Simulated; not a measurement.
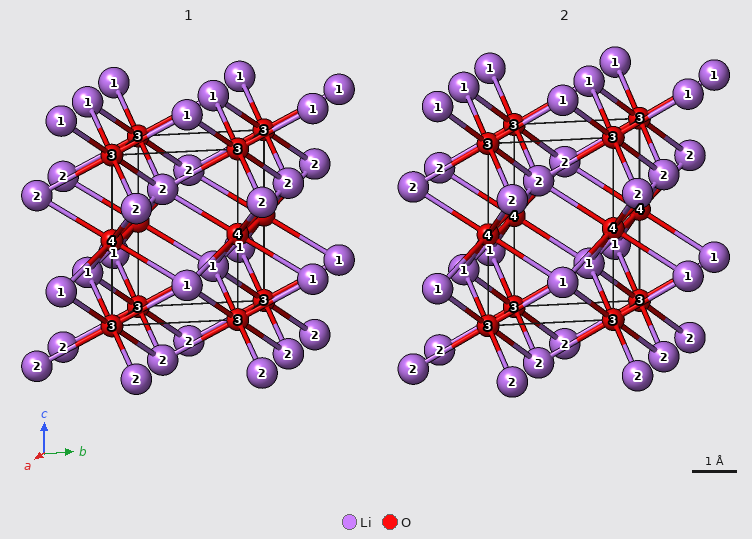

Two geometries of solid LiO (a generated structure, set up in P6_3/mmc) (coarse preliminary run), drawn at one scale. One is the start of a relaxation, the other its converged end. Style: ball-and-stick. Shown: the cell of the calculation, slightly off an axis.

These are results of an electronic-structure code, DFT PBE, scalar-relativistic, plane waves, PAW, not measurements. Settings: plane-wave cutoff 420 eV; k-point mesh 6 × 6 × 4; occupations gaussian; smearing width 0.1 eV; no spin polarisation; cell and atoms relaxed; force threshold 0.04 eV/Å; at most 70 steps.

Which one is relaxed?

Structure 1 is the relaxed one. The energy falls by 0.123 eV per cell of the calculation in 4 accepted moves (6 points after the start). All forces vanish by symmetry, so only the cell relaxes. Pressure: −5.60 GPa at the start and −0.02 GPa at the end. At 2 points the geometry stayed and the basis and grid were re-selected for the new cell (energy shift of 3.2 meV per cell of the calculation at most each time). No atom moves by more than 0.005 Å relative to the cell. The drawn cell changes as follows: a = b 3.058 → 3.071 Å (+0.4 %), c 4.263 → 3.994 Å (−6.3 %); the volume changes by −5.5 %. Some distances before and after: Li1–O3 2.062 → 2.035 Å. Among the angles between lasting bonds that change: O3–Li1–O4 62.2° → 58.8°, Li1–O3–Li2 84.3° → 82.0°, O3–Li1–O3 95.7° → 98.0°. The space group stays P6_3/mmc (No. 194).

Cost: the PBE cell relaxation behind this (4 atoms in its input) took 10 s of wall time on one thread of Arm Neoverse N1, with a peak memory of 0.35 GiB. The command was `dft run input.yaml --threads 1 --pin off --max-ram 2048MiB --backend cpu --events-out ev --progress --plain --runs-dir out`. The host was shared with other jobs. The program was a development build.
